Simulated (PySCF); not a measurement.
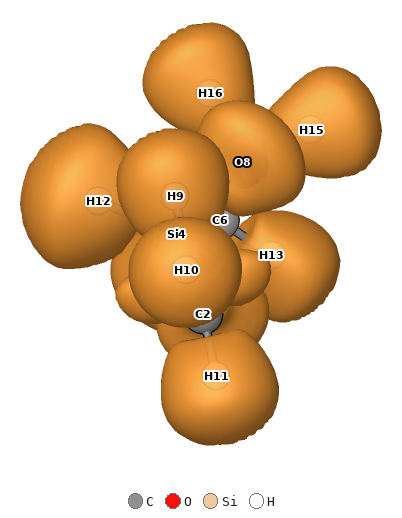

Figure. C$_{4}$H$_{8}$O$_{3}$Si. Isosurface of the ELF at 0.75 (orange), seen at an oblique angle. Only the valence region is drawn (cores and ρ < 0.01 e/Å³ removed).

Geometry: GFN2-xTB.

Method: PySCF 2.14.0, PBE0/pcSseg-1, SCF density, gas phase, non-relativistic.

| atom | x (Å) | y (Å) | z (Å) |
| --- | --- | --- | --- |
| C | 3.1682 | -0.0399 | 0.2481 |
| C | 2.4236 | -1.0423 | -0.1767 |
| O | 1.0814 | -1.1082 | -0.1311 |
| Si | -0.0027 | -0.2248 | 0.6669 |
| O | -1.4147 | -1.0386 | 0.6448 |
| C | -2.4548 | -0.2494 | 0.1481 |
| C | -1.9147 | 1.1803 | -0.0817 |
| O | -0.5191 | 1.1137 | -0.1219 |
| H | 2.7227 | 0.8372 | 0.6804 |
| H | 4.2377 | -0.0725 | 0.1648 |
| H | 2.8478 | -1.9314 | -0.6276 |
| H | 0.3846 | 0.0846 | 2.0354 |
| H | -2.8052 | -0.6919 | -0.7891 |
| H | -3.2753 | -0.2451 | 0.8702 |
| H | -2.2716 | 1.6070 | -1.0211 |
| H | -2.2153 | 1.8301 | 0.7464 |

> Identify the bonds, lone pairs and shells in this picture.

The ELF exceeds this value in two regions between bonded C–C atoms (shared pairs), eight regions around hydrogen nuclei and three regions on O in which the atom's valence shell and bonds are merged.

Values along some short contacts:
C–C (1.32 Å): the ELF peaks at about 0.90 between the atoms (a multiple bond). C–O (1.34 Å): the ELF peaks at about 0.90 between the atoms (a shared but strongly polarised pair).

Cost: the PBE0/pcSseg-1 NMR shielding run behind this (16 atoms in its input) took 28 s of wall time on one thread of Arm Neoverse V2, with a peak memory of 0.82 GiB. The host was shared, so the time is rough.
